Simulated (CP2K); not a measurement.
# Inner-shell spectrum of 4-ethynylpyridine, part 2 of 2

Aim: the absorption lines of gas-phase 4-ethynylpyridine (C K edge), atom by atom, and how they depend on functional, basis and the core-level correction.

CP2K 2026.2; core excitations of 4-ethynylpyridine by linear-response TDDFT with core-valence separation.

So far. Step 2 (Relaxing the start structure): The optimisation converged. Bond lengths (Å): C1–C2 1.214, C2–C3 1.425, C3–C4 1.408, C3–C8 1.407, C4–C5 1.394, C5–N6 1.345, N6–C7 1.347, C7–C8 1.395, C–H 1.070 to 1.093.

## Step 4: GW2X correction, C K edge

Level of this step: core excitations by linear-response TDDFT with core-valence separation, all-electron GAPW, PBEh(45%), GW2X correction of the core level (CP2K).

Changed: GW2X switched on. The orbitals of the earlier run with this functional and basis are copied in, so most of the SCF is skipped.

The input, run.inp:

```
&GLOBAL
  PROJECT mol
  RUN_TYPE ENERGY
  PRINT_LEVEL LOW
  PREFERRED_DIAG_LIBRARY SCALAPACK
&END GLOBAL
&FORCE_EVAL
  &DFT
    BASIS_SET_FILE_NAME EMSL_BASIS_SETS
    POTENTIAL_FILE_NAME POTENTIAL
    AUTO_BASIS RI_XAS MEDIUM
    CHARGE 0
    &MGRID
      CUTOFF 300
      REL_CUTOFF 50
      NGRIDS 5
    &END MGRID
    &QS
      METHOD GAPW
    &END QS
    &POISSON
      PERIODIC NONE
      PSOLVER WAVELET
    &END POISSON
    &SCF
      SCF_GUESS RESTART
      EPS_SCF 1.0E-07
      MAX_SCF 60
    &END SCF
    &XC
      &XC_FUNCTIONAL
        &HYB_GGA_XC_PBEH
          _BETA 0.45
        &END HYB_GGA_XC_PBEH
      &END XC_FUNCTIONAL
      &HF
        FRACTION 0.45
        &MEMORY
          MAX_MEMORY 4800
        &END MEMORY
      &END HF
    &END XC
    &XAS_TDP
      &DONOR_STATES
        DEFINE_EXCITED BY_INDEX
        ATOM_LIST 1 2 3 4 5
        STATE_TYPES 1s 1s 1s 1s 1s
        N_SEARCH 8
        LOCALIZE
      &END DONOR_STATES
      TAMM_DANCOFF T
      N_EXCITED 30
      GRID C 150 200
      &KERNEL
        RI_REGION 3
        &XC_FUNCTIONAL
          &HYB_GGA_XC_PBEH
            _BETA 0.45
          &END HYB_GGA_XC_PBEH
        &END XC_FUNCTIONAL
        &EXACT_EXCHANGE
          FRACTION 0.45
        &END EXACT_EXCHANGE
      &END KERNEL
      &GW2X
      &END GW2X
    &END XAS_TDP
    &LOCALIZE
    &END LOCALIZE
  &END DFT
  &SUBSYS
    &CELL
      ABC 15 15 15
      PERIODIC NONE
    &END CELL
    &TOPOLOGY
      &CENTER_COORDINATES
      &END CENTER_COORDINATES
    &END TOPOLOGY
    &COORD
      C     3.138580   -0.245336   -0.024188
      C     1.927796   -0.152643   -0.013704
      C     0.506978   -0.041364   -0.002625
      C    -0.130226    1.193202   -0.228540
      C    -1.523427    1.246586   -0.208925
      N    -2.316556    0.182676    0.012390
      C    -1.697539   -0.993196    0.230811
      C    -0.313052   -1.160499    0.234276
      H     4.205340   -0.326827   -0.034712
      H     0.457653    2.090367   -0.414987
      H    -2.035665    2.196226   -0.380195
      H    -2.349480   -1.850643    0.414160
      H     0.129598   -2.138550    0.416238
    &END COORD
    &KIND C
      BASIS_SET aug-cc-pVDZ
      POTENTIAL ALL
    &END KIND
    &KIND N
      BASIS_SET aug-cc-pVDZ
      POTENTIAL ALL
    &END KIND
    &KIND H
      BASIS_SET aug-cc-pVDZ
      POTENTIAL ALL
    &END KIND
  &END SUBSYS
&END FORCE_EVAL
```

Command:

```
$ OMP_NUM_THREADS=2 cp2k.psmp -i run.inp -o run.out
```

Numbers of over 12 decimals in the logs are rounded to 6 here.

Output:

```text
 [... SCF ...]
 Total energy:                                              -324.100676
 [...]
  # Start of calculations for donor state of type 1s for atom   3 of kind C
    The following localized MO(s) have been associated with the donor state(s)
    based on the overlap with the components of a minimal STO basis:
                                             Spin   MO index     overlap(sum)
                                                1          2          0.97675
    The next best overlap for spin 1 is 0.00000 for MO with index    1
    Mulliken population analysis retricted to the associated MO(s) yields:
                                                  Spin  MO index     charge
                                                     1         2      0.975
    - GW2X correction for donor MO with spin  1 and MO index    2:
                             iteration                convergence (eV)
                                     1                       11.338115
                                     2                        2.203913
                                     3                        0.032014
                                     4                        0.000006
      Final GW2X shift for this donor MO (eV):   5.524713
    Calculations done:
    First singlet XAS excitation energy (eV):                287.128780
    Ionization potentials for XPS (GW2X):                    293.062973
  # Start of calculations for donor state of type 1s for atom   4 of kind C
    The following localized MO(s) have been associated with the donor state(s)
    based on the overlap with the components of a minimal STO basis:
                                             Spin   MO index     overlap(sum)
                                                1          7          0.96943
    The next best overlap for spin 1 is 0.00000 for MO with index    1
    Mulliken population analysis retricted to the associated MO(s) yields:
                                                  Spin  MO index     charge
                                                     1         7      0.967
    - GW2X correction for donor MO with spin  1 and MO index    7:
                             iteration                convergence (eV)
[...]
Final GW2X shift for this donor MO (eV):   5.765156
    Calculations done:
    First singlet XAS excitation energy (eV):                286.944683
    Ionization potentials for XPS (GW2X):                    292.411319
  # Computing the RI 3-center Exchange integrals for batch    2(/   3) of 1 atoms of kind: C
  # Start of calculations for donor state of type 1s for atom   5 of kind C
    The following localized MO(s) have been associated with the donor state(s)
    based on the overlap with the components of a minimal STO basis:
                                             Spin   MO index     overlap(sum)
[...]
The next best overlap for spin 1 is 0.00000 for MO with index    1
    Mulliken population analysis retricted to the associated MO(s) yields:
                                                  Spin  MO index     charge
[...]
- GW2X correction for donor MO with spin  1 and MO index    4:
                             iteration                convergence (eV)
[...]
Final GW2X shift for this donor MO (eV):   5.752965
    Calculations done:
    First singlet XAS excitation energy (eV):                287.436799
    Ionization potentials for XPS (GW2X):                    292.994355
  # Computing the RI 3-center Exchange integrals for batch    3(/   3) of 2 atoms of kind: C
  # Start of calculations for donor state of type 1s for atom   1 of kind C
    The following localized MO(s) have been associated with the donor state(s)
    based on the overlap with the components of a minimal STO basis:
                                             Spin   MO index     overlap(sum)
[...]
The next best overlap for spin 1 is 0.00000 for MO with index    1
    Mulliken population analysis retricted to the associated MO(s) yields:
                                                  Spin  MO index     charge
[...]
- GW2X correction for donor MO with spin  1 and MO index    8:
                             iteration                convergence (eV)
[...]
Final GW2X shift for this donor MO (eV):   5.894276
    Calculations done:
    First singlet XAS excitation energy (eV):                287.217098
    Ionization potentials for XPS (GW2X):                    292.403254
  # Start of calculations for donor state of type 1s for atom   2 of kind C
    The following localized MO(s) have been associated with the donor state(s)
    based on the overlap with the components of a minimal STO basis:
                                             Spin   MO index     overlap(sum)
                                                1          5          0.98312
    The next best overlap for spin 1 is 0.00000 for MO with index    1
    Mulliken population analysis retricted to the associated MO(s) yields:
                                                  Spin  MO index     charge
                                                     1         5      0.982
    - GW2X correction for donor MO with spin  1 and MO index    5:
                             iteration                convergence (eV)
[...]
3                        0.031007
                                     4                        0.000006
      Final GW2X shift for this donor MO (eV):   5.811602
    Calculations done:
    First singlet XAS excitation energy (eV):                287.467188
    Ionization potentials for XPS (GW2X):                    292.461631
  !===========================================================================!
  !     End of TDDFPT driven X-rays absorption spectroscopy calculations      !
  !===========================================================================!
 ENERGY| Total FORCE_EVAL ( QS ) energy [hartree]           -322.385136
```

It took 62 s on 2 threads of Arm Neoverse V1, shared host; peak memory 3.3 GiB.

The closing ENERGY line (-322.385 Ha) differs from the SCF total energy (-324.101 Ha); it is printed after the GW2X step and isn't used here.

Against PBEh(45%) in aug-cc-pVDZ, the leading lines move by +5.90 eV (C1, to 287.22), +5.81 eV (C2, to 287.47), +5.53 eV (C3, to 287.13), +5.76 eV (C4, to 286.94) and +5.76 eV (C5, to 287.44).

```csv
atom,GW2X shift (eV),core ionisation energy (eV),leading line (eV),term value (eV)
C1,5.89,292.40,287.22,5.18
C2,5.81,292.46,287.47,4.99
C3,5.52,293.06,287.13,5.93
C4,5.77,292.41,286.94,5.47
C5,5.75,292.99,287.44,5.55
```

## Step 5: Another basis, C K edge

Changed: basis from aug-cc-pVDZ to 6-311G**.

The input, run.inp:

```
&GLOBAL
  PROJECT mol
  RUN_TYPE ENERGY
  PRINT_LEVEL LOW
  PREFERRED_DIAG_LIBRARY SCALAPACK
&END GLOBAL
&FORCE_EVAL
  &DFT
    BASIS_SET_FILE_NAME EMSL_BASIS_SETS
    POTENTIAL_FILE_NAME POTENTIAL
    AUTO_BASIS RI_XAS MEDIUM
    CHARGE 0
    &MGRID
      CUTOFF 300
      REL_CUTOFF 50
      NGRIDS 5
    &END MGRID
    &QS
      METHOD GAPW
    &END QS
    &POISSON
      PERIODIC NONE
      PSOLVER WAVELET
    &END POISSON
    &SCF
      SCF_GUESS ATOMIC
      EPS_SCF 1.0E-07
      MAX_SCF 60
    &END SCF
    &XC
      &XC_FUNCTIONAL
        &HYB_GGA_XC_PBEH
          _BETA 0.45
        &END HYB_GGA_XC_PBEH
      &END XC_FUNCTIONAL
      &HF
        FRACTION 0.45
        &MEMORY
          MAX_MEMORY 4800
        &END MEMORY
      &END HF
    &END XC
    &XAS_TDP
      &DONOR_STATES
        DEFINE_EXCITED BY_INDEX
        ATOM_LIST 1 2 3 4 5
        STATE_TYPES 1s 1s 1s 1s 1s
        N_SEARCH 8
        LOCALIZE
      &END DONOR_STATES
      TAMM_DANCOFF T
      N_EXCITED 30
      GRID C 150 200
      &KERNEL
        RI_REGION 3
        &XC_FUNCTIONAL
          &HYB_GGA_XC_PBEH
            _BETA 0.45
          &END HYB_GGA_XC_PBEH
        &END XC_FUNCTIONAL
        &EXACT_EXCHANGE
          FRACTION 0.45
        &END EXACT_EXCHANGE
      &END KERNEL
    &END XAS_TDP
    &LOCALIZE
    &END LOCALIZE
  &END DFT
  &SUBSYS
    &CELL
      ABC 15 15 15
      PERIODIC NONE
    &END CELL
    &TOPOLOGY
      &CENTER_COORDINATES
      &END CENTER_COORDINATES
    &END TOPOLOGY
    &COORD
      C     3.138580   -0.245336   -0.024188
      C     1.927796   -0.152643   -0.013704
      C     0.506978   -0.041364   -0.002625
      C    -0.130226    1.193202   -0.228540
      C    -1.523427    1.246586   -0.208925
      N    -2.316556    0.182676    0.012390
      C    -1.697539   -0.993196    0.230811
      C    -0.313052   -1.160499    0.234276
      H     4.205340   -0.326827   -0.034712
      H     0.457653    2.090367   -0.414987
      H    -2.035665    2.196226   -0.380195
      H    -2.349480   -1.850643    0.414160
      H     0.129598   -2.138550    0.416238
    &END COORD
    &KIND C
      BASIS_SET 6-311G**
      POTENTIAL ALL
    &END KIND
    &KIND N
      BASIS_SET 6-311G**
      POTENTIAL ALL
    &END KIND
    &KIND H
      BASIS_SET 6-311G**
      POTENTIAL ALL
    &END KIND
  &END SUBSYS
&END FORCE_EVAL
```

Output:

```text
 [... SCF ...]
 Total energy:                                              -324.130193
 [...]
  # Start of calculations for donor state of type 1s for atom   3 of kind C
    The following localized MO(s) have been associated with the donor state(s)
    based on the overlap with the components of a minimal STO basis:
                                             Spin   MO index     overlap(sum)
                                                1          2          0.99885
[...]
Mulliken population analysis retricted to the associated MO(s) yields:
                                                  Spin  MO index     charge
                                                     1         7      1.001
    Calculations done:
    First singlet XAS excitation energy (eV):                281.326059
  !===========================================================================!
  !     End of TDDFPT driven X-rays absorption spectroscopy calculations      !
  !===========================================================================!
 ENERGY| Total FORCE_EVAL ( QS ) energy [hartree]           -324.130193
```

It took 92 s on 2 threads; peak memory 2.1 GiB; 2.5 min of CPU time.

Against PBEh(45%) in aug-cc-pVDZ, the leading lines move by -0.36 eV (C1, to 280.96), -0.33 eV (C2, to 281.33), -0.21 eV (C3, to 281.39), -0.21 eV (C4, to 280.97) and -0.26 eV (C5, to 281.42); the strength of C1's goes from 0.0423 to 0.0447.

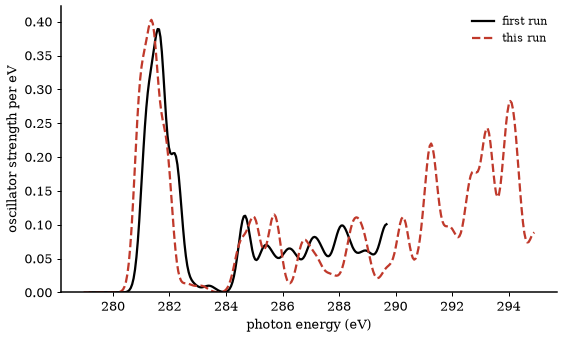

This run beside the first.

## Step 6: The C K edge level by level

```csv
level,exact exchange (%),C1 (eV),C2 (eV),C3 (eV),C4 (eV),C5 (eV)
PBEh(45%),45,281.32,281.66,281.60,281.18,281.68
PBEh(45%) + GW2X,45,287.22,287.47,287.13,286.94,287.44
```

Leading lines.

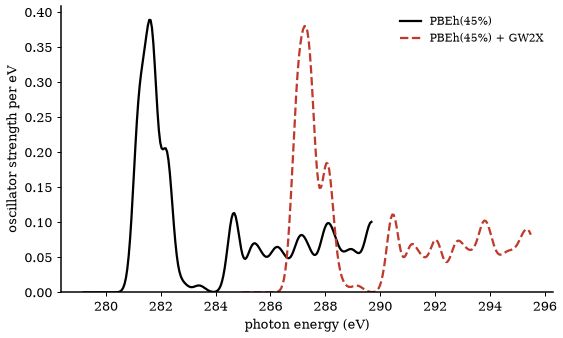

The spectrum at each level.

## Step 7: Results

```
C 1s ionisation energy, PBEh(45%) + GW2X  : C1 292.40, C2 292.46, C3 293.06, C4 292.41 and C5 292.99 eV
C K edge, leading lines, PBEh(45%) + GW2X : C1 287.22 eV, C2 287.47 eV, C3 287.13 eV, C4 286.94 eV and C5 287.44 eV
```

At PBEh(45%) + GW2X the leading lines run from C4 (bonded to 2 C and H) to C2 (bonded to 2 C) over 0.53 eV. Lines are vertical, at one geometry, with no vibrational structure. GW2X ionisation energies and lines can be off by 1 to 2 eV either way, and a good line position may hide errors that cancel. These values hold no scalar relativity, about 0.1 eV for C 1s. Rydberg lines, and the discretised continuum above threshold, depend on the basis and the box.

[Banner, clock and machine lines of the logs are left out without a mark of their own.]

[Logs are printed without paths, hosts, clocks, repeated set-up lines and the standing remarks that a program may print on its own settings, such as how far it seeks lower states.]

[Hosts, paths, dates, database ids (printed as entryN), source tags and the programs' standing remarks are cut or masked in the printed files.]
